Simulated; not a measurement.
Nudged elastic band of SnNH$_{3}$S$_{2}$

System: SnNH$_{3}$S$_{2}$.
Method: HF/LANL2DZ, RHF, core potentials LANL2DZ.

The starting geometry was optimised with HF/LANL2DZ. Figures and captions count atoms from 1; the log counts them from 0 in places.

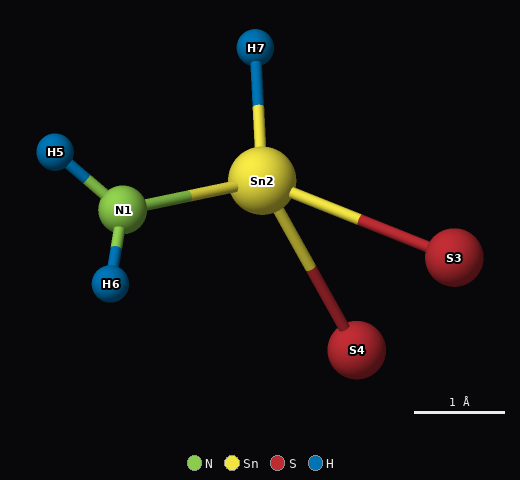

*The starting structure (ball-and-stick view, seen at a tilt; atoms are numbered from 1 in the order of the input). Sticks mark near contacts.*

Bond lengths as drawn: H–N 1.00 Å, H–Sn 1.68 Å, N–Sn 1.93 Å and S–Sn 2.45 Å.

## Results in brief

- outcome: converged
- highest image above the start: 0.186 eV
- highest image above the end: 0.186 eV
- dipole moment (one image of the band): 5.95 D
- hardware: 1 thread of Intel Xeon (Granite Rapids), 64 GiB of memory available, shared host
- wall time: 23 s
- peak memory: 0.1 GiB

## The input
```yaml
crystal:
  periodic: [false, false, false]
  atoms:
    - {symbol: "N", position_ang: [-0.873602, 1.054975, -0.188126]}
    - {symbol: Sn, position_ang: [0.622129, -0.147887, -0.021484]}
    - {symbol: S, position_ang: [0.503818, -1.920666, 1.660978]}
    - {symbol: S, position_ang: [0.326102, -2.481025, -0.701459]}
    - {symbol: H, position_ang: [-0.775365, 2.018484, -0.429242]}
    - {symbol: H, position_ang: [-1.822692, 0.780540, -0.044234]}
    - {symbol: H, position_ang: [2.080810, 0.627579, -0.322132]}
basis:
  gaussian:
    orbitals: LANL2DZ.json
hamiltonian:
  xc: hf
neb:
  images: 7
  max_iterations: 60
  final_atoms:
    - {symbol: "N", position_ang: [-0.645302, 1.285812, 0.026534]}
    - {symbol: Sn, position_ang: [0.711936, -0.081629, -0.011458]}
    - {symbol: S, position_ang: [0.685256, -1.794658, 1.737007]}
    - {symbol: S, position_ang: [0.036622, -2.375192, -0.536446]}
    - {symbol: H, position_ang: [-1.581631, 1.125878, 0.333964]}
    - {symbol: H, position_ang: [-0.481579, 2.227711, -0.260014]}
    - {symbol: H, position_ang: [2.177481, 0.508214, -0.580082]}
```

Launched with:
```bash
dft run run.yaml --threads 1 --pin off --max-ram 2610MiB --events-out events.jsonl --progress --plain --runs-dir runs
```

## Output
```
Functional definition: HF
  name "HF"
  exchange = exact_x
  correlation = 0
614 factors; integrals over basis functions are off by at most 1.4e-4 eV
mean field evaluation 1: about -2153.0510 eV, gradient 2.9e1 eV
mean field evaluation 2: about -2153.0511 eV, gradient 2.9e1 eV
mean field evaluation 4: about -2155.2131 eV, gradient 2.2e0 eV
mean field evaluation 8: about -2155.2321 eV, gradient 5.0e-4 eV
mean field -2155.23207882 eV, -79.2033180280 hartree, gradient 2.2e-5 eV, S^2 0.000000; 0 other end points of the search recorded, 0 dependent functions left out
the calculation of the forces begins
reference -2155.23207882 eV, -79.2033180280 hartree; 13, 13 occupied and 26, 26 virtual orbitals, 614 factors
614 factors; integrals over basis functions are off by at most 1.4e-4 eV
mean field evaluation 16: about -2154.6381 eV, gradient 1.6e1 eV
mean field -2155.23210671 eV, -79.2033190526 hartree, gradient 2.2e-5 eV, S^2 0.000000; 0 other end points of the search recorded, 0 dependent functions left out
[... from here on the field's lines of each further geometry are left out, up to the last ...]
NEB iter   1: max|band force component| = 8.464e-1 eV/Å  barrier→ = 0.2732 eV  barrier← = 0.2732 eV  Δτ_max = 0.1879 Å  (294 SCF iters)
NEB iter   2: max|band force component| = 7.802e-1 eV/Å  barrier→ = 0.2879 eV  barrier← = 0.2879 eV  Δτ_max = 0.1125 Å  (241 SCF iters)
NEB iter   3: max|band force component| = 3.282e-1 eV/Å  barrier→ = 0.2004 eV  barrier← = 0.2004 eV  CI = image 4  Δτ_max = 0.0389 Å  (245 SCF iters)
NEB iter   4: max|band force component| = 2.257e-1 eV/Å  barrier→ = 0.1917 eV  barrier← = 0.1918 eV  CI = image 4  Δτ_max = 0.0219 Å  (195 SCF iters)
NEB iter   5: max|band force component| = 1.545e-1 eV/Å  barrier→ = 0.1880 eV  barrier← = 0.1880 eV  CI = image 4  Δτ_max = 0.0295 Å  (199 SCF iters)
NEB iter   6: max|band force component| = 9.112e-2 eV/Å  barrier→ = 0.1860 eV  barrier← = 0.1860 eV  CI = image 4  Δτ_max = 0.0080 Å  (202 SCF iters)
the calculation of the forces begins
reference -2155.18447050 eV, -79.2015684543 hartree; 13, 13 occupied and 26, 26 virtual orbitals, 614 factors
these checks for a lower state are left out or cut short: stability, starts, cluster_reference, orbital_swaps, neighbouring_geometries, increment
614 factors; integrals over basis functions are off by at most 1.4e-4 eV
mean field evaluation 704: about -2155.2268 eV, gradient 1.9e-4 eV
mean field -2155.22680215 eV, -79.2031241140 hartree, gradient 1.5e-6 eV, S^2 0.000000; 0 other end points of the search recorded, 0 dependent functions left out
the calculation of the forces begins
reference -2155.22680215 eV, -79.2031241140 hartree; 13, 13 occupied and 26, 26 virtual orbitals, 614 factors
NEB iter   7: max|band force component| = 4.448e-2 eV/Å  barrier→ = 0.1857 eV  barrier← = 0.1857 eV  CI = image 4  Δτ_max = 0.0000 Å  (1133 SCF iters)
```

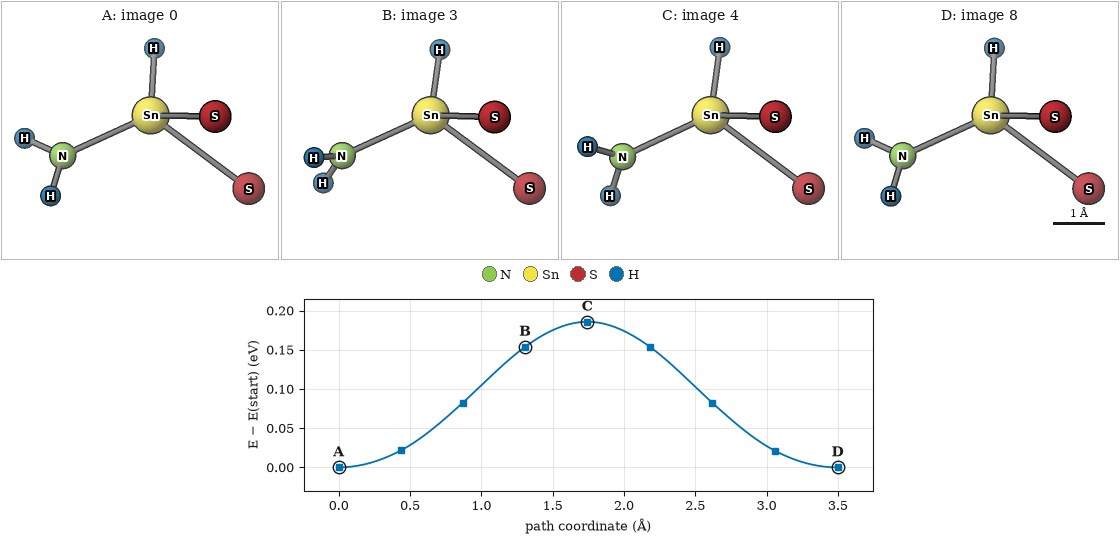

*Images of the last band (counted from 0; ball-and-stick, seen at a tilt) above the energy along the path; the line is a cubic interpolation that uses the forces.*

The highest image is number 4, 0.186 eV above the start and 0.186 eV above the end (the climbing image); start and end have the same energy. The path is 3.50 Å long. The band converged in 7 iterations.

```
Total energy: -2155.04637585 eV, -79.1964935696 hartree
Atom 0 at    -0.914393     1.062877    -0.144796 Å, force    -0.015283     0.021554    -0.001952 eV/Å
Atom 1 at     0.644038    -0.076231     0.040077 Å, force     0.007326    -0.016511    -0.010145 eV/Å
Atom 2 at     0.428805    -2.104434     1.394674 Å, force    -0.003095     0.000830     0.003680 eV/Å
Atom 3 at     0.574054    -2.284343    -1.017231 Å, force     0.002284    -0.002209    -0.001529 eV/Å
Atom 4 at    -1.350695     1.256431    -1.022512 Å, force     0.008840    -0.006528     0.024303 eV/Å
Atom 5 at    -1.455690     1.379465     0.632722 Å, force     0.001457    -0.003583    -0.015364 eV/Å
Atom 6 at     2.135081     0.698234     0.071367 Å, force    -0.001530     0.006447     0.001006 eV/Å
Dipole moment:    -0.067282     1.233650    -0.095021 e Å
this run last wrote the band of iteration 7 to runs//neb_band.json
```

## The last band as extended XYZ (Å, eV, eV/Å)
```
7
Properties=species:S:1:pos:R:3:forces:R:3 image=0 energy=-2155.23208
N    -0.8736    1.0550   -0.1881   -0.0052   0.0055  -0.0026
Sn    0.6221   -0.1479   -0.0215    0.0098   0.0015  -0.0049
S     0.5038   -1.9207    1.6610    0.0022  -0.0044   0.0037
S     0.3261   -2.4810   -0.7015   -0.0033  -0.0014   0.0002
H    -0.7754    2.0185   -0.4292   -0.0047   0.0000   0.0005
H    -1.8227    0.7805   -0.0442    0.0008   0.0007  -0.0003
H     2.0808    0.6276   -0.3221    0.0004  -0.0018   0.0034
7
Properties=species:S:1:pos:R:3:forces:R:3 image=1 energy=-2155.21047
N    -0.8814    1.0562   -0.1523   -0.0426   0.0351  -0.0039
Sn    0.6320   -0.1266    0.0017    0.0174  -0.0241  -0.0194
S     0.4279   -1.9526    1.5969    0.0132   0.0020   0.0179
S     0.4359   -2.4534   -0.7842   -0.0099  -0.0027   0.0172
H    -0.8680    1.9098   -0.6692    0.0405   0.0369   0.0461
H    -1.7810    0.8471    0.2273   -0.0117  -0.0495  -0.0419
H     2.0958    0.6514   -0.2659   -0.0068   0.0023  -0.0160
7
Properties=species:S:1:pos:R:3:forces:R:3 image=2 energy=-2155.14939
N    -0.8898    1.0635   -0.1371   -0.0361   0.0398  -0.0045
Sn    0.6400   -0.1042    0.0224    0.0171  -0.0263  -0.0263
S     0.3958   -1.9950    1.5284    0.0068   0.0118   0.0269
S     0.5010   -2.4041   -0.8643   -0.0055  -0.0121   0.0267
H    -1.0093    1.7320   -0.8691    0.0692   0.0739   0.0631
H    -1.6991    0.9778    0.4412   -0.0435  -0.0901  -0.0463
H     2.1226    0.6619   -0.1671   -0.0081   0.0031  -0.0395
7
Properties=species:S:1:pos:R:3:forces:R:3 image=3 energy=-2155.07826
N    -0.9012    1.0676   -0.1382   -0.0371   0.0356   0.0015
Sn    0.6434   -0.0874    0.0346    0.0119  -0.0179  -0.0229
S     0.4019   -2.0472    1.4609    0.0004   0.0115   0.0214
S     0.5432   -2.3455   -0.9419   -0.0004  -0.0109   0.0204
H    -1.1756    1.5056   -0.9930    0.0628   0.0594   0.0351
H    -1.5888    1.1637    0.5796   -0.0366  -0.0783  -0.0213
H     2.1383    0.6752   -0.0478   -0.0011   0.0004  -0.0342
7
Properties=species:S:1:pos:R:3:forces:R:3 image=4 energy=-2155.04638
N    -0.9144    1.0629   -0.1448   -0.0153   0.0216  -0.0020
Sn    0.6440   -0.0762    0.0401    0.0073  -0.0165  -0.0101
S     0.4288   -2.1044    1.3947   -0.0031   0.0008   0.0037
S     0.5741   -2.2843   -1.0172    0.0023  -0.0022  -0.0015
H    -1.3507    1.2564   -1.0225    0.0088  -0.0065   0.0243
H    -1.4557    1.3795    0.6327    0.0015  -0.0036  -0.0154
H     2.1351    0.6982    0.0714   -0.0015   0.0064   0.0010
7
Properties=species:S:1:pos:R:3:forces:R:3 image=5 energy=-2155.07821
N    -0.9252    1.0465   -0.1471   -0.0159   0.0201  -0.0172
Sn    0.6437   -0.0721    0.0447    0.0141  -0.0202   0.0075
S     0.4616   -2.1647    1.3272   -0.0050  -0.0147  -0.0126
S     0.5978   -2.2261   -1.0930    0.0071   0.0047  -0.0234
H    -1.5181    1.0125   -0.9501   -0.0426  -0.0705   0.0368
H    -1.3081    1.5989    0.5912    0.0483   0.0685  -0.0272
H     2.1096    0.7371    0.1815   -0.0059   0.0120   0.0360
7
Properties=species:S:1:pos:R:3:forces:R:3 image=6 energy=-2155.14979
N    -0.9339    1.0246   -0.1422   -0.0394   0.0172  -0.0205
Sn    0.6414   -0.0749    0.0541    0.0220  -0.0154   0.0187
S     0.4823   -2.2224    1.2589   -0.0088  -0.0207  -0.0188
S     0.6312   -2.1768   -1.1656    0.0133   0.0064  -0.0267
H    -1.6643    0.8085   -0.7879   -0.0458  -0.0763   0.0624
H    -1.1627    1.7903    0.4558    0.0719   0.0770  -0.0542
H     2.0673    0.7827    0.2810   -0.0131   0.0118   0.0392
7
Properties=species:S:1:pos:R:3:forces:R:3 image=7 energy=-2155.21091
N    -0.9461    1.0028   -0.1247   -0.0375   0.0109  -0.0031
Sn    0.6344   -0.0830    0.0728    0.0081  -0.0041   0.0101
S     0.4729   -2.2728    1.1878   -0.0108  -0.0072  -0.0129
S     0.7051   -2.1379   -1.2304    0.0162   0.0026  -0.0142
H    -1.7837    0.6722   -0.5563   -0.0170  -0.0348   0.0480
H    -1.0383    1.9255    0.2444    0.0492   0.0278  -0.0458
H     2.0170    0.8251    0.3607   -0.0083   0.0047   0.0178
7
Properties=species:S:1:pos:R:3:forces:R:3 image=8 energy=-2155.23211
N    -0.8749    1.0536   -0.1911    0.0007  -0.0005   0.0001
Sn    0.6233   -0.1463   -0.0207   -0.0004   0.0004  -0.0001
S     0.5057   -1.9208    1.6615    0.0000  -0.0001   0.0002
S     0.3274   -2.4789   -0.7014   -0.0001   0.0000  -0.0001
H    -1.8238    0.7749   -0.0542   -0.0001   0.0001   0.0001
H    -0.7792    2.0190   -0.4257   -0.0001   0.0000  -0.0002
H     2.0826    0.6305   -0.3142    0.0000   0.0001   0.0000
```

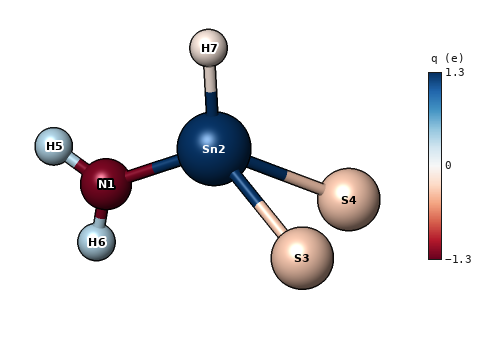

*Mulliken charges, as the colour of each atom (ball-and-stick view, seen at a tilt; atoms are numbered from 1 in the order of the input).*

By element: N −1.22, Sn +1.27, S −0.34 and H −0.14 to +0.39 e.
